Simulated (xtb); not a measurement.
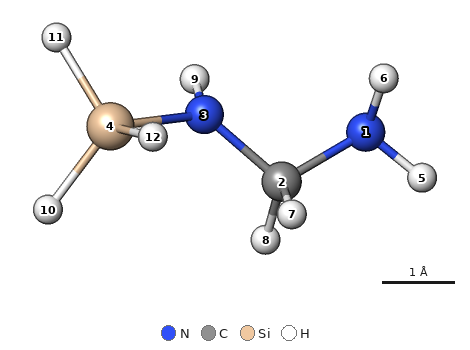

*The structure as given in the input (ball-and-stick view, seen at a tilt; atoms are numbered from 1 in the order of the input).*

Bond lengths as drawn: C–H 1.10 Å, C–N 1.43 to 1.45 Å, H–N 1.01 Å, H–Si 1.46 to 1.47 Å and N–Si 1.71 Å.

## Geometry relaxation of CH₈N₂Si (part 1 of 4)

The run: geometry relaxation of CH₈N₂Si, SMILES NCN[SiH3]. Method and program: GFN-FF (xtb 6.7.1 later snapshot).

The geometry comes from this level: GFN2-xTB.

### Input (coord)
```
$coord
     -2.438313618605      2.954435617762      0.827832323415  n
     -1.643608194155      0.622948216983     -0.374600409685  c
      0.456349961836     -0.403475424869      0.991784961987  n
      2.712116036802     -2.330523640456     -0.310954433807  si
     -3.901660837731      3.742149055551     -0.124211698172  h
     -0.982185153274      4.202732003906      0.839170680163  h
     -1.038158841086      0.859352955174     -2.356960908939  h
     -3.288274634939     -0.657265643406     -0.363980148864  h
      0.047318742161     -0.551006343418      2.847458221847  h
      1.784562865790     -4.802417692295     -1.189034574876  h
      4.559568988020     -2.666649226243      1.709389560553  h
      3.732303582442     -0.970298775950     -2.495855779099  h
$end
```

### File detailed.inp
```
$chrg 0
$spin 0
$end
```

Machine: 1 thread of Arm Neoverse V2, 128 GiB of memory available, shared host.

Command:
```bash
xtb coord --input detailed.inp --ohess tight --gfnff > coord.out
```

### Log
```
* xtb version 6.7.1
   ID    Z sym.   atoms
    1    7 n      1, 3
    2    6 c      2
    3   14 si     4
    4    1 h      5-12

           -------------------------------------------------
          |                Calculation Setup                |
           -------------------------------------------------

          program call               : xtb coord --input detailed.inp --ohess tight --gfnff
          coordinate file            : coord
          omp threads                :                     1

          ==================== Thresholds ====================
          CN  :   150.00000
          rep :   500.00000
          disp:  2500.00000
          HB1 :   250.00000
          HB2 :   450.00000

          Pauling EN used:
          Z : 1  EN :  2.20
          Z : 6  EN :  2.55
          Z : 7  EN :  3.04
          Z :14  EN :  1.90
          electric field strengths (au): 0.000

           -------------------------------------------------
          |           Force Field Initialization            |
           -------------------------------------------------

          distances ...
          ----------------------------------------
          generating topology and atomic info file ...
          pair mat ...
          computing topology distances matrix with Floyd-Warshall algo ...
          making topology EEQ charges ...
          #fragments for EEQ constrain: 1
          ----------------------------------------
          generating topology and atomic info file ...
          pair mat ...
          computing topology distances matrix with Floyd-Warshall algo ...
          making topology EEQ charges ...
          #fragments for EEQ constrain: 1
          rings ...
          # BATM   62
          # H in HB   6

  atom   neighbors  erfCN metchar sp-hybrid imet pi  qest     coordinates
    1  n       3    2.79   0.00         3    0    0  -0.313   -2.438314    2.954436    0.827832
    2  c       4    3.51   0.00         3    0    0   0.065   -1.643608    0.622948   -0.374600
    3  n       3    2.79   0.00         3    0    0  -0.255    0.456350   -0.403475    0.991785
    4  si      4    3.48   0.05         3    0    0   0.117    2.712116   -2.330524   -0.310954
    5  h       1    0.98   0.00         0    0    0   0.120   -3.901661    3.742149   -0.124212
    6  h       1    0.98   0.00         0    0    0   0.120   -0.982185    4.202732    0.839171
    7  h       1    0.97   0.01         0    0    0   0.025   -1.038159    0.859353   -2.356961
    8  h       1    0.97   0.01         0    0    0   0.025   -3.288275   -0.657266   -0.363980
    9  h       1    0.98   0.00         0    0    0   0.107    0.047319   -0.551006    2.847458
   10  h       1    0.96   0.01         0    0    0  -0.004    1.784563   -4.802418   -1.189035
   11  h       1    0.96   0.01         0    0    0  -0.004    4.559569   -2.666649    1.709390
   12  h       1    0.96   0.01         0    0    0  -0.004    3.732304   -0.970299   -2.495856

          #atoms :   12
          #bonds :   11
          #angl  :   18
          #tors  :   21
          #nmol  :   1
          #optfrag :   1
           -------------------------------------------------
          |                   G F N - F F                   |
          |          A general generic force-field          |
          |                  Version 1.0.3                  |
           -------------------------------------------------
          Number of HB bonds (bound hydrogen)     10
          Number of HB bonds (unbound hydrogen)   8
          Number of XB bonds                      0

 E+G (total)                   0 d,  0 h,  0 min,  0.000 sec
 distance/D3 list               ...        0 min,  0.000 sec (  1.139%)
 non bonded repulsion           ...        0 min,  0.000 sec (  6.556%)
 dCN                            ...        0 min,  0.000 sec (  9.226%)
 EEQ energy and q               ...        0 min,  0.000 sec ( 10.028%)
 D3                             ...        0 min,  0.000 sec (  9.312%)
 EEQ gradient                   ...        0 min,  0.000 sec (  2.535%)
 bonds                          ...        0 min,  0.000 sec (  8.313%)
 bend and torsion               ...        0 min,  0.000 sec ( 14.459%)
 bonded ATM                     ...        0 min,  0.000 sec (  4.386%)
 HB/XB (incl list setup)        ...        0 min,  0.000 sec ( 25.673%)

         :::::::::::::::::::::::::::::::::::::::::::::::::::::
         ::                     SUMMARY                     ::
         :::::::::::::::::::::::::::::::::::::::::::::::::::::
         :: total energy              -1.516252093974 Eh    ::
         :: gradient norm              0.042147266540 Eh/a0 ::
         ::.................................................::
         :: bond energy               -1.584970975973 Eh    ::
         :: angle energy               0.025036248132 Eh    ::
         :: torsion energy             0.004341318596 Eh    ::
         :: repulsion energy           0.078750428841 Eh    ::
         :: electrostat energy        -0.034897689564 Eh    ::
         :: dispersion energy         -0.004901156414 Eh    ::
         :: HB energy                 -0.000004943743 Eh    ::
         :: XB energy                  0.000000000000 Eh    ::
         :: bonded atm energy          0.000394676151 Eh    ::
         :: external energy            0.000000000000 Eh    ::
         :: add. restraining           0.000000000000 Eh    ::
         :: total charge               0.000000000000 e     ::
         :::::::::::::::::::::::::::::::::::::::::::::::::::::

      -----------------------------------------------------------
     |                   =====================                   |
     |                        A N C O P T                        |
     |                   =====================                   |
     |               Approximate Normal Coordinate               |
     |                Rational Function Optimizer                |
      -----------------------------------------------------------

          ...................................................
          :                      SETUP                      :
          :.................................................:
          :   optimization level             tight          :
          :   max. optcycles                   200          :
          :   ANC micro-cycles                  20          :
          :   degrees of freedom                30          :
          :.................................................:
          :   RF solver                   davidson          :
          :   write xtbopt.log                true          :
          :   linear?                        false          :
          :   energy convergence         0.1000000E-05 Eh   :
          :   grad. convergence          0.8000000E-03 Eh/α :
          :   maximum RF displ.          1.0000000          :
          :   Hlow (freq-cutoff)         0.1000000E-01      :
          :   Hmax (freq-cutoff)         5.0000000          :
          :   S6 in model hess.         20.0000000          :
          ...................................................

generating ANC from exact Hessian ...
Using GFN-FF Lindh-Hessian
 Shifting diagonal of input Hessian by    9.6624348204046428E-003
 Lowest  eigenvalues of input Hessian
    0.000000    0.000000    0.000000    0.000000    0.000000    0.000000
    0.010000    0.016324    0.027940    0.044046    0.050545    0.055652
    0.057989    0.065982    0.075770    0.105049    0.121485    0.128949
 Highest eigenvalues
    1.250201    1.384372    1.658725    1.772789    1.950618    2.207415

........................................................................
.............................. CYCLE    1 ..............................
........................................................................
 * total energy  :    -1.5162521 Eh     change        0.0000000E+00 Eh
   gradient norm :     0.0421473 Eh/α   predicted     0.0000000E+00 (   0.00%)
   displ. norm   :     0.1873455 α      lambda       -0.3521054E-02
   maximum displ.:     0.1059221 α      in ANC's #6, #4, #2, ...

........................................................................
.............................. CYCLE    2 ..............................
........................................................................
 * total energy  :    -1.5191141 Eh     change       -0.2862035E-02 Eh
   gradient norm :     0.0280571 Eh/α   predicted    -0.1822320E-02 ( -36.33%)
   displ. norm   :     0.3392106 α      lambda       -0.3862622E-02
   maximum displ.:     0.1861625 α      in ANC's #6, #2, #4, ...

........................................................................
.............................. CYCLE    3 ..............................
........................................................................
 * total energy  :    -1.5214002 Eh     change       -0.2286074E-02 Eh
   gradient norm :     0.0129916 Eh/α   predicted    -0.2153541E-02 (  -5.80%)
   displ. norm   :     0.1356792 α      lambda       -0.4248955E-03
   maximum displ.:     0.0982025 α      in ANC's #2, #6, #3, ...

........................................................................
.............................. CYCLE    4 ..............................
........................................................................
 * total energy  :    -1.5217194 Eh     change       -0.3192001E-03 Eh
   gradient norm :     0.0088049 Eh/α   predicted    -0.2163569E-03 ( -32.22%)
   displ. norm   :     0.2083331 α      lambda       -0.4822442E-03
   maximum displ.:     0.1719681 α      in ANC's #2, #3, #6, ...

........................................................................
.............................. CYCLE    5 ..............................
........................................................................
 * total energy  :    -1.5220788 Eh     change       -0.3594030E-03 Eh
   gradient norm :     0.0070927 Eh/α   predicted    -0.2515859E-03 ( -30.00%)
   displ. norm   :     0.2741182 α      lambda       -0.5056404E-03
   maximum displ.:     0.2341427 α      in ANC's #2, #3, #8, ...

........................................................................
.............................. CYCLE    6 ..............................
........................................................................
 * total energy  :    -1.5224658 Eh     change       -0.3869844E-03 Eh
   gradient norm :     0.0097510 Eh/α   predicted    -0.2718134E-03 ( -29.76%)
   displ. norm   :     0.3197295 α      lambda       -0.5673980E-03
   maximum displ.:     0.2709959 α      in ANC's #2, #3, #8, ...

........................................................................
.............................. CYCLE    7 ..............................
........................................................................
 * total energy  :    -1.5228620 Eh     change       -0.3961729E-03 Eh
   gradient norm :     0.0090557 Eh/α   predicted    -0.3127009E-03 ( -21.07%)
   displ. norm   :     0.1883554 α      lambda       -0.3918499E-03
   maximum displ.:     0.1456662 α      in ANC's #2, #3, #15, ...

........................................................................
.............................. CYCLE    8 ..............................
........................................................................
 * total energy  :    -1.5231260 Eh     change       -0.2640189E-03 Eh
   gradient norm :     0.0054803 Eh/α   predicted    -0.2028779E-03 ( -23.16%)
   displ. norm   :     0.1585353 α      lambda       -0.2108172E-03
   maximum displ.:     0.1250220 α      in ANC's #2, #4, #3, ...

........................................................................
.............................. CYCLE    9 ..............................
........................................................................
 * total energy  :    -1.5232869 Eh     change       -0.1609654E-03 Eh
   gradient norm :     0.0041972 Eh/α   predicted    -0.1080569E-03 ( -32.87%)
   displ. norm   :     0.2042422 α      lambda       -0.2629244E-03
   maximum displ.:     0.1525774 α      in ANC's #2, #4, #6, ...

........................................................................
.............................. CYCLE   10 ..............................
........................................................................
 * total energy  :    -1.5234707 Eh     change       -0.1837277E-03 Eh
   gradient norm :     0.0059975 Eh/α   predicted    -0.1369447E-03 ( -25.46%)
   displ. norm   :     0.2258835 α      lambda       -0.1973774E-03
   maximum displ.:     0.1888799 α      in ANC's #2, #4, #3, ...

........................................................................
.............................. CYCLE   11 ..............................
........................................................................
 * total energy  :    -1.5235945 Eh     change       -0.1238111E-03 Eh
   gradient norm :     0.0062215 Eh/α   predicted    -0.1037245E-03 ( -16.22%)
   displ. norm   :     0.1265701 α      lambda       -0.1882614E-03
   maximum displ.:     0.0728904 α      in ANC's #4, #2, #9, ...

........................................................................
.............................. CYCLE   12 ..............................
........................................................................
 * total energy  :    -1.5236728 Eh     change       -0.7835151E-04 Eh
   gradient norm :     0.0049176 Eh/α   predicted    -0.9563832E-04 (  22.06%)
   displ. norm   :     0.0772422 α      lambda       -0.7555238E-04
   maximum displ.:     0.0710874 α      in ANC's #2, #1, #6, ...

........................................................................
.............................. CYCLE   13 ..............................
........................................................................
 * total energy  :    -1.5237267 Eh     change       -0.5390035E-04 Eh
   gradient norm :     0.0041534 Eh/α   predicted    -0.3800254E-04 ( -29.49%)
   displ. norm   :     0.0766043 α      lambda       -0.7158265E-04
   maximum displ.:     0.0633524 α      in ANC's #2, #1, #6, ...

........................................................................
.............................. CYCLE   14 ..............................
........................................................................
 * total energy  :    -1.5237792 Eh     change       -0.5241174E-04 Eh
   gradient norm :     0.0045965 Eh/α   predicted    -0.3600218E-04 ( -31.31%)
   displ. norm   :     0.1339442 α      lambda       -0.7987885E-04
   maximum displ.:     0.1136439 α      in ANC's #2, #1, #3, ...
```

Timing: the xtb run behind this (12 atoms in its input) took 0.02 s (wall time) on one thread of Arm Neoverse V2. The machine was shared with other jobs, which can slow a run.
